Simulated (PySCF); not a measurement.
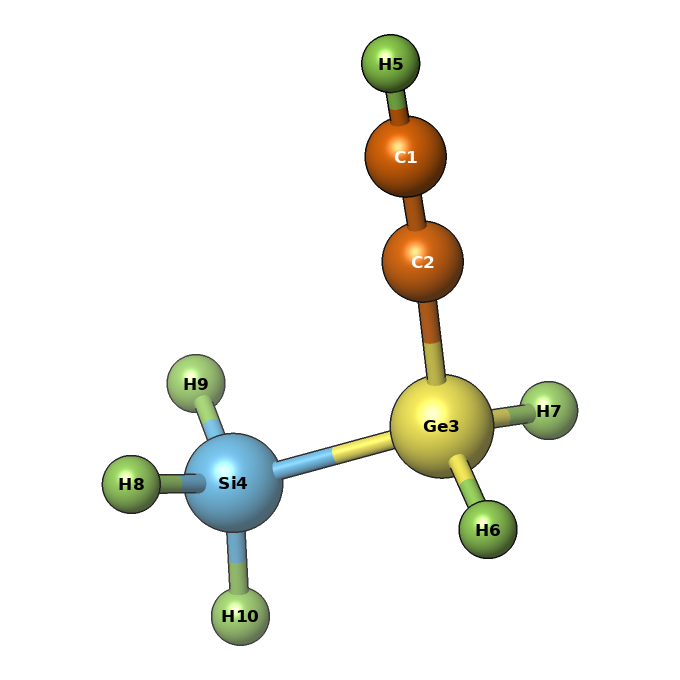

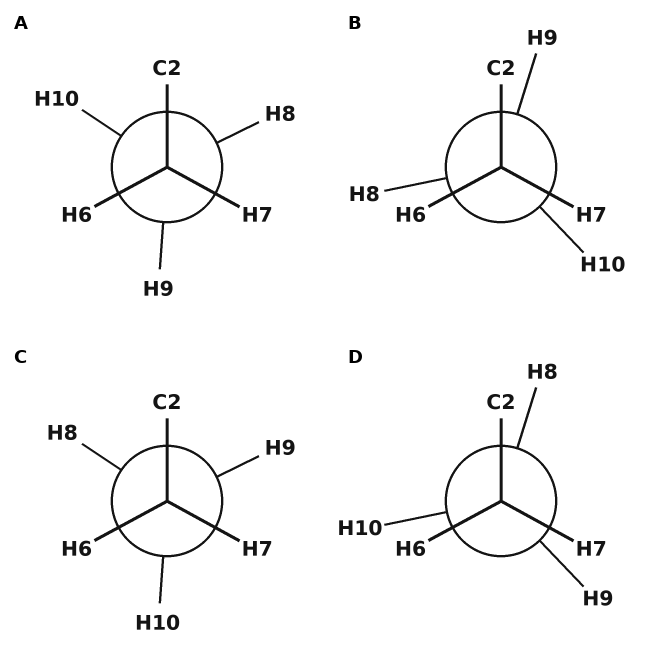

Depth is shown by fading: the farther an atom, the more it takes the colour of the background. Bonds that would overlap in a projection are set slightly apart. The computed structure is the end point of a PBE0-D3(BJ)/def2-SVP optimisation. No frequency run is at hand to confirm it as a minimum.

### Which Newman projection shows the view along Ge3–Si4, with Ge3 in front?

C. The torsion angle C2–Ge3–Si4–H8 is −56°, synclinal (gauche).

Cost: the PBE0-D3(BJ)/def2-SVP geometry optimisation behind this (10 atoms in its input) took 33 s of wall time on one thread of Arm Neoverse V1, with a peak memory of 0.44 GiB. The host was shared, so the time is rough.
